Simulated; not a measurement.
**Run report: SiH3O, geometry relaxation**

SiH3O, multiplicity 2, computed with PBE0/def2-SVP, UKS.

Figures and captions count atoms from 1; the log counts them from 0 in places.

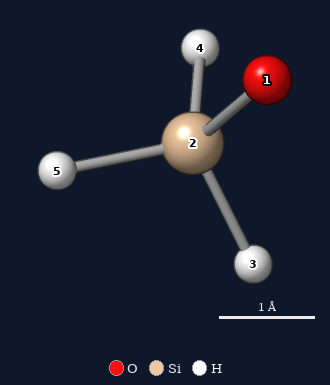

*The starting structure (ball-and-stick view, seen at a tilt; atoms are numbered from 1 in the order of the input).*

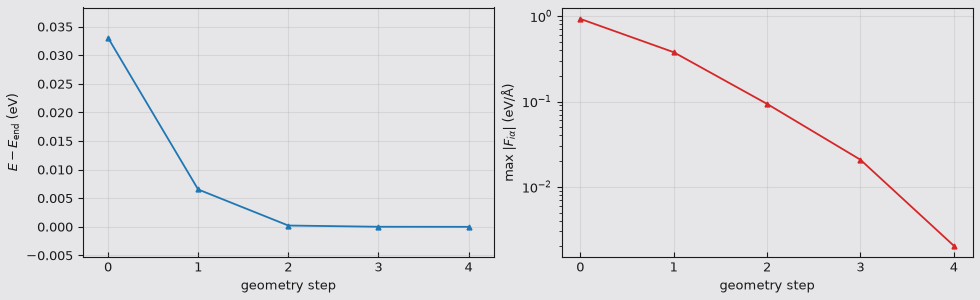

*Progress of the relaxation, step by step (the first geometry is step 0 here and step 1 in the log).*

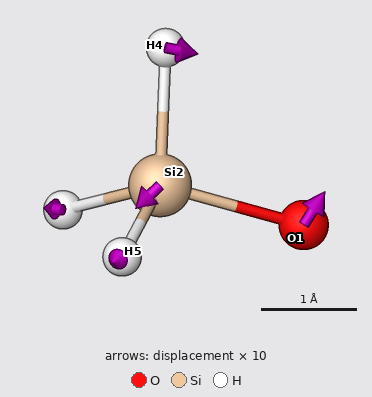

*The starting structure with the displacements as pink arrows, magnified 10 times (ball-and-stick view, seen at a tilt). The two geometries are laid on each other by the best rigid fit.*

Over 4 geometry steps the energy falls by 0.033 eV. Largest force component: 0.93 eV/Å at the start, 0.002 eV/Å at the end. The largest move after the best rigid fit is that of O1, 0.043 Å. Largest moves by element: O 0.043 Å, H 0.037 Å, Si 0.037 Å. Among the contacts that change: O1–Si2 1.648 → 1.679 Å, Si2–H4 1.481 → 1.500 Å. Among the angles that change: O1–Si2–H4 105.9° → 101.0°, H3–Si2–H5 107.9° → 110.1°. (Atoms are counted from 1 in the order of the input.)

The input that produced these results follows, with the program's output.

## The input
```yaml
basis:
  gaussian:
    orbitals: def2-SVP
crystal:
  periodic: [false, false, false]
  atoms:
    - {symbol: O, position_ang: [0.636700, -1.030300, 0.419000]}
    - {symbol: Si, position_ang: [-0.035700, 0.346500, -0.187000]}
    - {symbol: H, position_ang: [-1.128300, 0.045700, -1.152800]}
    - {symbol: H, position_ang: [1.060500, 1.064900, -0.875600]}
    - {symbol: H, position_ang: [-0.602300, 1.202400, 0.891700]}
hamiltonian:
  xc: pbe0
magnetization:
  spin_polarized: true
  initial_magnetization: 1
relax: {}
```

Launch command:
```bash
dft run input.yaml --threads 1 --pin off --max-ram 3480MiB --events-out events.jsonl --progress --plain --runs-dir runs
```

## Log
```
The last accepted step is kept in runs//last_step.txt (removed where the run ends without a failure and the disk answers)
Functional definition: PBE0
  name "PBE0"
  parameter a = 0.25
  parameter kappa = 0.804
  parameter beta = 0.06672455060314922
  exchange = (1 - a)*pbe_x(kappa = kappa, mu = beta*pi^2/3) + a*exact_x
  correlation = pbe_c(beta = beta)
476 factors; integrals over basis functions are off by at most 2.7e-4 eV
mean field evaluation 1: about -9957.1424 eV, gradient 3.1e1 eV
mean field evaluation 2: about -9937.8883 eV, gradient 7.3e1 eV
mean field evaluation 4: about -9961.8726 eV, gradient 2.1e0 eV
mean field evaluation 8: about -9961.9062 eV, gradient 3.7e-2 eV
mean field evaluation 16: about -9961.9063 eV, gradient 1.1e-3 eV
mean field evaluation 32: about -9961.8115 eV, gradient 3.6e0 eV
mean field -9961.90625637 eV, -366.0933024991 hartree, gradient 2.3e-7 eV, S^2 0.754049; 2 other end points of the search recorded, 0 dependent functions left out
the calculation of the forces begins
reference -9961.90627558 eV, -366.0933032050 hartree; 13, 12 occupied and 34, 35 virtual orbitals, 476 factors
relax step   1: F+E_penalty+E_count = -9961.90625637 eV  Δ(F+E_penalty+E_count) = +0.000e0 eV  max|allowed force component| = 9.317e-1 eV/Å  Δτ_max = 0.0000 Å  (113 SCF iters, accepted)
these checks for a lower state are left out or cut short: starts, cluster_reference, orbital_swaps, neighbouring_geometries, increment
476 factors; integrals over basis functions are off by at most 3.0e-4 eV
mean field -9961.93278930 eV, -366.0942775661 hartree, gradient 2.0e-7 eV, S^2 0.754209; 0 other end points of the search recorded, 0 dependent functions left out
the calculation of the forces begins
reference -9961.93280849 eV, -366.0942782716 hartree; 13, 12 occupied and 34, 35 virtual orbitals, 476 factors
relax step   2: F+E_penalty+E_count = -9961.93278930 eV  Δ(F+E_penalty+E_count) = -2.653e-2 eV  max|allowed force component| = 3.789e-1 eV/Å  Δτ_max = 0.0314 Å  (72 SCF iters, accepted)
these checks for a lower state are left out or cut short: starts, cluster_reference, orbital_swaps, neighbouring_geometries, increment
476 factors; integrals over basis functions are off by at most 3.2e-4 eV
mean field -9961.93910010 eV, -366.0945094837 hartree, gradient 5.7e-6 eV, S^2 0.754137; 0 other end points of the search recorded, 0 dependent functions left out
the calculation of the forces begins
reference -9961.93911925 eV, -366.0945101875 hartree; 13, 12 occupied and 34, 35 virtual orbitals, 476 factors
relax step   3: F+E_penalty+E_count = -9961.93910010 eV  Δ(F+E_penalty+E_count) = -6.311e-3 eV  max|allowed force component| = 9.392e-2 eV/Å  Δτ_max = 0.0220 Å  (46 SCF iters, accepted)
these checks for a lower state are left out or cut short: starts, cluster_reference, orbital_swaps, neighbouring_geometries, increment
476 factors; integrals over basis functions are off by at most 3.2e-4 eV
mean field evaluation 64: about -9961.9393 eV, gradient 2.6e-4 eV
mean field -9961.93931571 eV, -366.0945174072 hartree, gradient 2.5e-7 eV, S^2 0.754085; 0 other end points of the search recorded, 0 dependent functions left out
the calculation of the forces begins
reference -9961.93933484 eV, -366.0945181104 hartree; 13, 12 occupied and 34, 35 virtual orbitals, 476 factors
relax step   4: F+E_penalty+E_count = -9961.93931571 eV  Δ(F+E_penalty+E_count) = -2.156e-4 eV  max|allowed force component| = 2.080e-2 eV/Å  Δτ_max = 0.0026 Å  (60 SCF iters, accepted)
these checks for a lower state are left out or cut short: starts, cluster_reference, orbital_swaps, neighbouring_geometries, increment
476 factors; integrals over basis functions are off by at most 3.2e-4 eV
mean field -9961.93932893 eV, -366.0945178930 hartree, gradient 3.2e-7 eV, S^2 0.754072; 0 other end points of the search recorded, 0 dependent functions left out
the calculation of the forces begins
reference -9961.93934806 eV, -366.0945185962 hartree; 13, 12 occupied and 34, 35 virtual orbitals, 476 factors
relax step   5: F+E_penalty+E_count = -9961.93932893 eV  Δ(F+E_penalty+E_count) = -1.322e-5 eV  max|allowed force component| = 2.041e-3 eV/Å  Δτ_max = 0.0008 Å  (65 SCF iters, accepted)
476 factors; integrals over basis functions are off by at most 3.2e-4 eV
mean field evaluation 96: about -9961.9391 eV, gradient 1.4e-1 eV
mean field -9961.93932893 eV, -366.0945178930 hartree, gradient 3.2e-7 eV, S^2 0.754072; 3 other end points of the search recorded, 0 dependent functions left out
the calculation of the forces begins
reference -9961.93934806 eV, -366.0945185962 hartree; 13, 12 occupied and 34, 35 virtual orbitals, 476 factors
Total energy: -9961.93934806 eV, -366.0945185962 hartree
Atom 0 at     0.678172    -1.028687     0.407393 Å, force     0.000518    -0.002041     0.001015 eV/Å
Atom 1 at    -0.071231     0.353486    -0.181811 Å, force    -0.001111     0.001017    -0.000279 eV/Å
Atom 2 at    -1.144308     0.046842    -1.172783 Å, force    -0.000167    -0.000436    -0.000764 eV/Å
Atom 3 at     1.077814     1.034843    -0.862982 Å, force     0.000537     0.001032    -0.000722 eV/Å
Atom 4 at    -0.609547     1.222716     0.905484 Å, force     0.000222     0.000428     0.000751 eV/Å
Dipole moment:    -0.161571     0.286115    -0.120310 e Å
```

## Trajectory as extended XYZ (Å, eV, eV/Å), 5 frames, from step=1 to step=5
```
5
Properties=species:S:1:pos:R:3:forces:R:3 step=1 energy=-9961.90626
O     0.6367   -1.0303    0.4190    0.5728  -0.7836   0.2960
Si   -0.0357    0.3465   -0.1870   -0.9317   0.6551  -0.1303
H    -1.1283    0.0457   -1.1528   -0.0200  -0.0260  -0.1419
H     1.0605    1.0649   -0.8756    0.3384   0.0489  -0.1145
H    -0.6023    1.2024    0.8917    0.0405   0.1056   0.0907
5
Properties=species:S:1:pos:R:3:forces:R:3 step=2 energy=-9961.93279
O     0.6602   -1.0270    0.4111    0.2595  -0.3789   0.1476
Si   -0.0662    0.3465   -0.1792   -0.3368   0.3787  -0.1272
H    -1.1311    0.0395   -1.1813   -0.0179   0.0219   0.0427
H     1.0609    1.0472   -0.8656    0.1317  -0.0022  -0.0327
H    -0.5929    1.2230    0.9104   -0.0366  -0.0194  -0.0303
5
Properties=species:S:1:pos:R:3:forces:R:3 step=3 energy=-9961.93910
O     0.6793   -1.0277    0.4065    0.0207  -0.0500   0.0229
Si   -0.0725    0.3510   -0.1801   -0.0008   0.0939  -0.0528
H    -1.1449    0.0472   -1.1743    0.0115  -0.0023   0.0176
H     1.0786    1.0345   -0.8630   -0.0356  -0.0236   0.0225
H    -0.6096    1.2242    0.9061    0.0042  -0.0180  -0.0102
5
Properties=species:S:1:pos:R:3:forces:R:3 step=4 energy=-9961.93932
O     0.6788   -1.0283    0.4070    0.0046  -0.0140   0.0067
Si   -0.0715    0.3530   -0.1815   -0.0006   0.0208  -0.0116
H    -1.1447    0.0472   -1.1727    0.0015  -0.0023   0.0003
H     1.0783    1.0344   -0.8628   -0.0073  -0.0028   0.0035
H    -0.6100    1.2229    0.9053    0.0018  -0.0017   0.0011
5
Properties=species:S:1:pos:R:3:forces:R:3 step=5 energy=-9961.93933
O     0.6782   -1.0287    0.4074    0.0005  -0.0020   0.0010
Si   -0.0712    0.3535   -0.1818   -0.0011   0.0010  -0.0003
H    -1.1443    0.0468   -1.1728   -0.0002  -0.0004  -0.0008
H     1.0778    1.0348   -0.8630    0.0005   0.0010  -0.0007
H    -0.6095    1.2227    0.9055    0.0002   0.0004   0.0008
```

## Results in brief

```json
{"quantity": "outcome", "value": "converged"}
{"quantity": "total energy", "value": "−366.094519 hartree"}
{"quantity": "basis functions", "value": "47"}
{"quantity": "largest force", "value": "0.002 eV/Å"}
{"quantity": "⟨S²⟩", "value": "0.754"}
{"quantity": "SCF solution under orbital rotations", "value": "stable"}
{"quantity": "dipole moment", "value": "1.68 D"}
{"quantity": "hardware", "value": "1 thread of Arm Neoverse V2, 24 GiB of memory available, shared host"}
{"quantity": "wall time", "value": "12 s"}
{"quantity": "peak memory", "value": "0.11 GiB"}
```
